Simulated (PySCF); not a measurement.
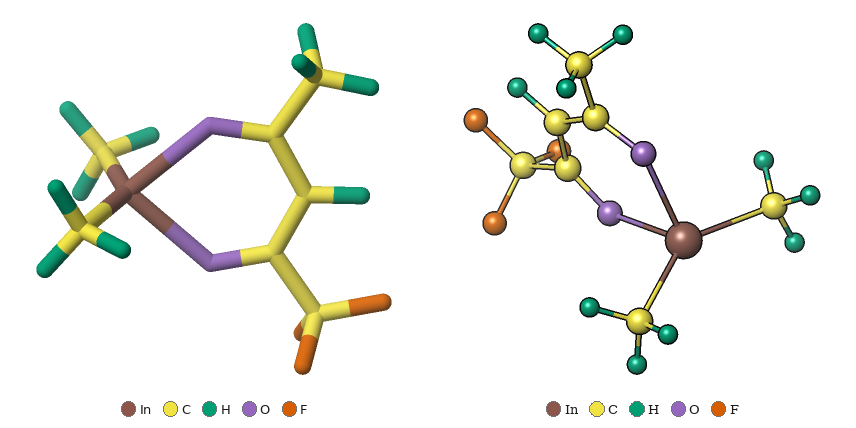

Simulated data, not a measurement (program: PySCF).

Two views of one molecule.

What does the picture show?

Formula C7H10F3InO2. Coordination, clear cases only: 4 C tetrahedral; 2 O bent; 3 C trigonal planar.

The PBE0-D3(BJ)/def2-SVP geometry optimisation behind this (23 atoms in its input) needed 6.2 min on 2 threads of AMD EPYC 9R45, with a peak memory of 1.8 GiB. The host was shared, so the time is rough.
